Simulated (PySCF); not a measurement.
Run report: C3H9B, geometry relaxation

- system: C3H9B (trimethylborane)
- method: PBE0-D3(BJ)/def2-SVP geometry optimisation, gas phase (PySCF 2.14.0)

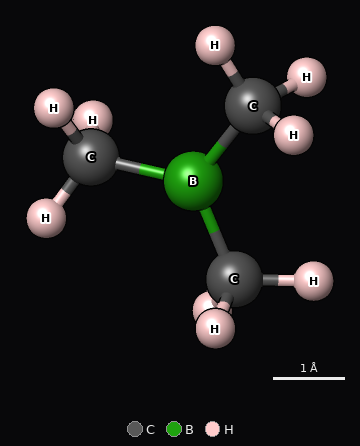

Figure 1. The starting structure (ball-and-stick view, seen at a tilt). Bond lengths as drawn: B–C 1.55 to 1.56 Å and C–H 1.06 to 1.13 Å.

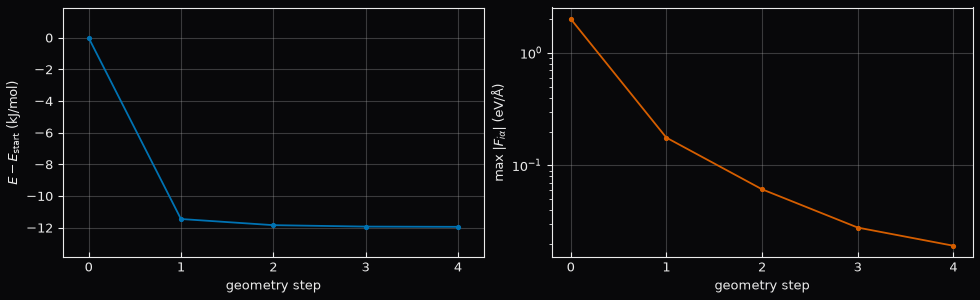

Figure 2. Progress of the relaxation, step by step (steps are counted from 0).

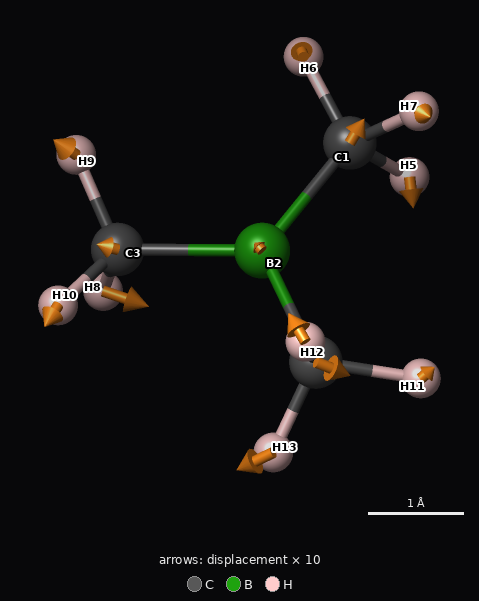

Figure 3. The starting structure with the displacements as orange arrows, magnified 10 times (ball-and-stick view, seen at a tilt). The two geometries are laid on each other by the best rigid fit. The atom that moves furthest after the best rigid fit is H8 (0.052 Å). Largest moves by element: H 0.052 Å, C 0.043 Å, B 0.013 Å. Among the contacts that change: C4–H13 1.063 → 1.101 Å, C4–H11 1.129 → 1.101 Å, B2–C4 1.547 → 1.574 Å, C1–H5 1.091 → 1.107 Å. Among the angles that change: H11–C4–H13 104.9° → 109.7°, B2–C4–H12 110.0° → 105.5°, B2–C3–H8 109.6° → 105.3°. After 4 geometry steps the energy has fallen by 11.9 kJ/mol. Largest force component: 2 eV/Å at the start, 0.019 eV/Å at the end. (Atoms are counted from 1 in the order of the input.)

These pictures come from the run below.

Input file
```
{"job": {"xc": "PBE0", "basis": "def2-SVP", "d3": "d3bj", "grid": 1, "shake": 0.01, "kind": "geom"}, "charge": 0, "multiplicity": 1}
C     -0.452480     1.481100    -0.045540
B      0.003410     0.000040    -0.022350
C      1.523300    -0.347670     0.072490
C     -1.026330    -1.153890    -0.060140
H     -0.892310     1.760860     0.913320
H      0.311320     2.229860    -0.264020
H     -1.266600     1.664370    -0.766600
H      1.845900    -0.313600     1.128550
H      2.185530     0.374870    -0.407210
H      1.786000    -1.343640    -0.271210
H     -2.055670    -0.857400     0.295240
H     -1.171930    -1.487310    -1.082600
H     -0.784310    -2.024480     0.499750
```

The first line tells a small driver script what to run in PySCF; the rest is the geometry in Å.

Command:
```bash
OMP_NUM_THREADS=1 python <driver script> task.json out
```

What the program printed
```
step   0  E = -144.31245176  max force = 0.039044
step   1  E = -144.31681134  max force = 0.003432
step   2  E = -144.31695931  max force = 0.001192
step   3  E = -144.31699375  max force = 0.000545
step   4  E = -144.31699954  max force = 0.000376
optimisation converged
```

Trajectory as extended XYZ (Å, eV, eV/Å), 5 frames, from step=0 to step=4
```
13
Properties=species:S:1:pos:R:3:forces:R:3 step=0 energy=-3926.94183
C    -0.4525    1.4811   -0.0455   -0.3766   0.6300  -0.5710
B     0.0034    0.0000   -0.0223    0.5888  -0.0668   0.1173
C     1.5233   -0.3477    0.0725    0.3443   0.1481   0.2095
C    -1.0263   -1.1539   -0.0601   -2.0077   0.9825   0.4423
H    -0.8923    1.7609    0.9133   -0.1866  -0.0264   0.5159
H     0.3113    2.2299   -0.2640    0.3904   0.0814   0.0176
H    -1.2666    1.6644   -0.7666   -0.1246  -0.1589  -0.0322
H     1.8459   -0.3136    1.1285   -0.2120  -0.0089   0.1989
H     2.1855    0.3749   -0.4072    0.1342   0.2827  -0.2940
H     1.7860   -1.3436   -0.2712    0.0768  -0.5206  -0.1907
H    -2.0557   -0.8574    0.2952    0.6691  -0.0366  -0.3479
H    -1.1719   -1.4873   -1.0826    0.0346  -0.1421  -0.7499
H    -0.7843   -2.0245    0.4998    0.6692  -1.1645   0.6841
13
Properties=species:S:1:pos:R:3:forces:R:3 step=1 energy=-3927.06046
C    -0.3039    1.6293   -0.1719    0.0621  -0.0556   0.0645
B     0.1499    0.1185   -0.1116   -0.1143   0.0366  -0.0359
C     1.6715   -0.2694   -0.0171    0.0095  -0.0262  -0.0710
C    -0.9708   -0.9927   -0.1132    0.1546  -0.1765   0.0949
H    -0.7562    1.8873    0.8052    0.0148  -0.0297  -0.0003
H     0.4931    2.3579   -0.3706    0.0639   0.0348  -0.0054
H    -1.1134    1.7797   -0.9028   -0.0626  -0.0127  -0.0541
H     1.9289   -0.2327    1.0582   -0.0144   0.0003   0.0864
H     2.3482    0.4477   -0.5064   -0.0102   0.0132  -0.0241
H     1.9138   -1.2900   -0.3530   -0.0411   0.0040   0.0116
H    -1.9567   -0.6257    0.2007   -0.1060   0.0172   0.0285
H    -1.0850   -1.3330   -1.1622    0.0451   0.0283   0.0189
H    -0.7173   -1.9000    0.4697   -0.0014   0.1662  -0.1140
13
Properties=species:S:1:pos:R:3:forces:R:3 step=2 energy=-3927.06449
C    -0.3005    1.6323   -0.1721    0.0130   0.0131  -0.0115
B     0.1441    0.1220   -0.1130   -0.0613   0.0459  -0.0108
C     1.6628   -0.2689   -0.0181    0.0459  -0.0258  -0.0097
C    -0.9674   -0.9937   -0.1114   -0.0096  -0.0228   0.0549
H    -0.7483    1.8871    0.8075    0.0012  -0.0079   0.0040
H     0.5027    2.3574   -0.3705   -0.0011  -0.0089   0.0010
H    -1.1131    1.7853   -0.9028    0.0002   0.0007   0.0071
H     1.9165   -0.2288    1.0606   -0.0136   0.0032   0.0011
H     2.3409    0.4436   -0.5130   -0.0046  -0.0070  -0.0019
H     1.8954   -1.2930   -0.3484   -0.0074  -0.0047   0.0083
H    -1.9622   -0.6414    0.2039    0.0133  -0.0205  -0.0137
H    -1.0710   -1.3306   -1.1617    0.0144   0.0122  -0.0122
H    -0.6975   -1.8945    0.4638    0.0097   0.0225  -0.0167
13
Properties=species:S:1:pos:R:3:forces:R:3 step=3 energy=-3927.06543
C    -0.3020    1.6380   -0.1723    0.0130   0.0099  -0.0150
B     0.1410    0.1281   -0.1138   -0.0209   0.0055  -0.0004
C     1.6584   -0.2724   -0.0189    0.0122   0.0075   0.0033
C    -0.9635   -0.9929   -0.1101   -0.0271   0.0183   0.0082
H    -0.7459    1.8902    0.8096    0.0012   0.0006   0.0038
H     0.5025    2.3614   -0.3719   -0.0098  -0.0064   0.0002
H    -1.1174    1.7924   -0.9000    0.0108   0.0016   0.0134
H     1.9089   -0.2276    1.0606   -0.0024   0.0064  -0.0110
H     2.3417    0.4317   -0.5183    0.0057  -0.0066   0.0025
H     1.8810   -1.3011   -0.3416   -0.0011   0.0000   0.0024
H    -1.9631   -0.6546    0.2041    0.0095  -0.0102  -0.0094
H    -1.0585   -1.3256   -1.1625    0.0014   0.0014  -0.0136
H    -0.6808   -1.8908    0.4601    0.0073  -0.0280   0.0156
13
Properties=species:S:1:pos:R:3:forces:R:3 step=4 energy=-3927.06558
C    -0.2995    1.6396   -0.1718   -0.0157  -0.0033  -0.0036
B     0.1372    0.1281   -0.1140    0.0166   0.0058   0.0033
C     1.6558   -0.2707   -0.0195   -0.0091  -0.0117   0.0021
C    -0.9651   -0.9956   -0.1099    0.0012   0.0193  -0.0099
H    -0.7392    1.8927    0.8119    0.0007   0.0037   0.0024
H     0.5075    2.3594   -0.3729   -0.0024  -0.0047  -0.0012
H    -1.1162    1.7983   -0.8965   -0.0007   0.0057   0.0051
H     1.9055   -0.2207    1.0598    0.0026   0.0049  -0.0030
H     2.3396    0.4305   -0.5218    0.0002  -0.0028  -0.0007
H     1.8776   -1.3012   -0.3370    0.0062  -0.0020   0.0022
H    -1.9669   -0.6635    0.2023    0.0003   0.0007  -0.0015
H    -1.0559   -1.3260   -1.1639   -0.0008  -0.0013  -0.0040
H    -0.6782   -1.8940    0.4583    0.0009  -0.0144   0.0087
```

Key numbers

- outcome: converged
- total energy: −144.317000 hartree
- dipole moment: 0.10 D
- point group: C1
- hardware: 1 CPU thread, shared host
- wall time: 15 s
- peak memory: 0.42 GiB

Hardware: one thread of Arm Neoverse V2. The machine was shared with other jobs.
